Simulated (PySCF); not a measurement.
```xyz
8
charge 0, multiplicity 1
O     1.1894    0.8138   -1.2239
C     0.7346    0.2506   -0.2727
O     1.4298   -0.4737    0.5938
C    -0.7489    0.2807    0.1436
O    -1.2329    1.1258    0.8375
O    -1.4012   -0.7530   -0.3679
H     2.3758   -0.4886    0.3668
H    -2.3374   -0.7463   -0.1017
```

Geometry: an image of a reaction path computed with GFN2-xTB, not a minimum.

What structure does this define?

Formula C2H2O4. As SMILES it reads `O=C(O)C(=O)O`. It has no ring. Among its groups: carboxylic acid. Coordination: 2 C trigonal planar; 2 O bent.

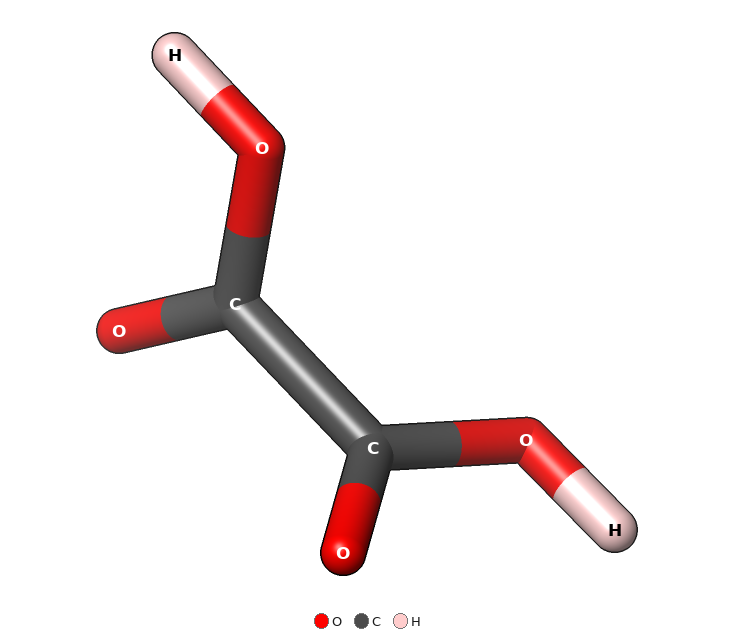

Cost: the B3LYP/pcJ-1 indirect spin-spin coupling run behind this (8 atoms in its input) took 22 s on one thread of Intel Xeon Platinum 8488C, with a peak memory of 0.74 GiB. The host was shared, so the time is rough.
